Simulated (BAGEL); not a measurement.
**SiF3 (trifluorosilyl): UHF/aug-cc-pVDZ (density fitting with cc-pvqz-jkfit)**

Aim: the energy change on altering one bond length of SiF3 (trifluorosilyl) at UHF/aug-cc-pVDZ (density fitting with cc-pvqz-jkfit), from 2 runs. 

The calculation is run with BAGEL 1.2.2.

2 further runs of the same task are left out: 2 set aside as unsound or not needed.

## (1) The system as given

The species is SiF3 (4 atoms), meant as a doublet with charge 0. SMILES: `F[Si](F)F`. Geometry: relaxed at PBE0-D4/def2-TZVP.

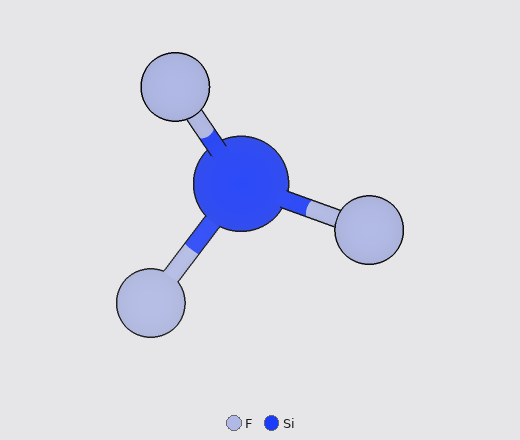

Viewed from a chosen angle; fluorine light blue, silicon blue.

## (2) The energy at UHF/aug-cc-pVDZ (density fitting with cc-pvqz-jkfit)

Contents of job.json:

```json
{ "bagel": [

{
  "title": "molecule",
  "basis": "aug-cc-pvdz.json",
  "df_basis": "cc-pvqz-jkfit",
  "angstrom": true,
  "geometry": [
    { "atom": "F", "xyz": [    0.784850,   -0.507040,    1.151700 ] },
    { "atom": "Si", "xyz": [   -0.282750,    0.213060,    0.234280 ] },
    { "atom": "F", "xyz": [   -0.994260,   -0.892250,   -0.644340 ] },
    { "atom": "F", "xyz": [    0.492160,    1.186230,   -0.741640 ] }
  ]
},
{ "title": "uhf", "nopen": 1 },
{ "title": "print", "file": "orbitals.molden", "orbitals": true }

]}
```

The basis set aug-cc-pVDZ is read from a file made from the Basis Set Exchange's data (not shown).

Started as:

```bash
BAGEL_NUM_THREADS=1 BAGEL job.json > job.out
```

The program printed:

```text
* using 1 threads per process

  ===============================================================
  ===============================================================

  *** Geometry ***

  { "atom" : "F", "xyz" : [      1.483152,     -0.958167,      2.176398 ] },
  { "atom" : "Si", "xyz" : [     -0.534320,      0.402625,      0.442725 ] },
  { "atom" : "F", "xyz" : [     -1.878879,     -1.686108,     -1.217626 ] },
  { "atom" : "F", "xyz" : [      0.930048,      2.241650,     -1.401496 ] },

  Number of auxiliary basis functions:      466

  Since a DF basis is specified, we compute 2- and 3-index integrals:
    o Being stored without compression. Storage requirement is 0.034 GB

  Number of basis functions:       96
  Number of electrons      :       41

    * METHOD: MOLECULE                             0.14

  *** Open-shell HF ***

  === Nuclear Repulsion ===
   176.7984512233

      * DIIS with orbital gradients will be used.

  === UHF iteration (aug-cc-pvdz.json) ===
      0       -587.00411125          0.04303410           0.09
      1       -587.25328446          0.03274851           0.09
      2       -587.36068172          0.01850593           0.09
      3       -587.42823215          0.00132978           0.09
      4       -587.42905009          0.00022252           0.09
      5       -587.42909995          0.00006703           0.09
      6       -587.42910904          0.00001761           0.09
      7       -587.42911019          0.00000776           0.09
      8       -587.42911041          0.00000205           0.10
      9       -587.42911042          0.00000040           0.10
     10       -587.42911042          0.00000015           0.10
     11       -587.42911042          0.00000005           0.10
     12       -587.42911042          0.00000002           0.10
     13       -587.42911042          0.00000001           0.10
    * SCF iteration converged.

    * S^2 (UHF) is 0.7519

    * Permanent dipole moment:
           (    0.393467,    -0.296276,    -0.325864) a.u.

    * METHOD: UHF                                  1.41

    * METHOD: PRINT                                0.01

  ===============================================================
```

Run time: 1.9 s. Hardware: 1 thread of Intel Xeon 6975P-C (Granite Rapids), shared host; peak memory 0.11 GiB.

## (3) The distorted shape at the same level

Contents of hf.json:

```json
{ "bagel" : [

{
  "title" : "molecule",
  "basis" : "aug-cc-pvdz.json",
  "df_basis" : "cc-pvqz-jkfit",
  "angstrom" : true,
  "geometry" : [
    { "atom" : "F", "xyz" : [    0.944990,   -0.615055,    1.289313 ] },
    { "atom" : "Si", "xyz" : [   -0.282750,    0.213060,    0.234280 ] },
    { "atom" : "F", "xyz" : [   -0.994260,   -0.892250,   -0.644340 ] },
    { "atom" : "F", "xyz" : [    0.492160,    1.186230,   -0.741640 ] }
  ]
},
{
  "title" : "uhf",
  "nopen" : 1
},
{
  "title" : "print",
  "file" : "orbitals.molden",
  "orbitals" : true
}

]}
```

The basis set aug-cc-pVDZ is read from a file made from the Basis Set Exchange's data (not shown).

Started as:

```bash
BAGEL_NUM_THREADS=1 BAGEL hf.json > hf.out
```

The program printed:

```text
* using 1 threads per process

  ===============================================================
  ===============================================================

  *** Geometry ***

  { "atom" : "F", "xyz" : [      1.785772,     -1.162286,      2.436448 ] },
  { "atom" : "Si", "xyz" : [     -0.534320,      0.402625,      0.442725 ] },
  { "atom" : "F", "xyz" : [     -1.878879,     -1.686108,     -1.217626 ] },
  { "atom" : "F", "xyz" : [      0.930048,      2.241650,     -1.401496 ] },

  Number of auxiliary basis functions:      466

  Since a DF basis is specified, we compute 2- and 3-index integrals:
    o Being stored without compression. Storage requirement is 0.034 GB

  Number of basis functions:       96
  Number of electrons      :       41

    * METHOD: MOLECULE                             0.15

  *** Open-shell HF ***

  === Nuclear Repulsion ===
   168.9188967058

      * DIIS with orbital gradients will be used.

  === UHF iteration (aug-cc-pvdz.json) ===
      0       -586.93561484          0.04534589           0.09
      1       -587.17710074          0.03761333           0.09
      2       -587.30579787          0.02240506           0.09
      3       -587.40539855          0.00171725           0.09
      4       -587.40665332          0.00060327           0.09
      5       -587.40682140          0.00019230           0.09
      6       -587.40685260          0.00006079           0.09
      7       -587.40685849          0.00002232           0.11
      8       -587.40685961          0.00000757           0.10
      9       -587.40685977          0.00000303           0.12
     10       -587.40685979          0.00000159           0.11
     11       -587.40685980          0.00000066           0.09
     12       -587.40685980          0.00000027           0.09
     13       -587.40685980          0.00000012           0.09
     14       -587.40685980          0.00000005           0.09
     15       -587.40685980          0.00000002           0.09
     16       -587.40685980          0.00000001           0.09
    * SCF iteration converged.

    * S^2 (UHF) is 0.7535

    * Permanent dipole moment:
           (    0.736394,    -0.527500,    -0.028646) a.u.

    * METHOD: UHF                                  1.71

    * METHOD: PRINT                                0.01

  ===============================================================
```

Wall time 2.2 s (1 thread of Intel Xeon 6975P-C (Granite Rapids), shared host); peak memory 0.11 GiB.

## (4) Outcome

At UHF/aug-cc-pVDZ (density fitting with cc-pvqz-jkfit):

| quantity | value |
| --- | --- |
| first shape: total energy | -587.42911 Eh |
| first shape: dipole moment | 1.50 D |
| first shape: ⟨S²⟩ | 0.752 |
| distorted shape: total energy | -587.40686 Eh |
| distorted shape: dipole moment | 2.30 D |
| distorted shape: ⟨S²⟩ | 0.753 |
| energy change with the F1–Si2 bond stretched from 1.581 to 1.818 Å | 0.605 eV |

**Reading.** With the F1–Si2 bond stretched from 1.581 to 1.818 Å the energy rises by 0.61 eV (58.4 kJ/mol). The first shape isn't relaxed at this level, so the change isn't measured from a minimum.
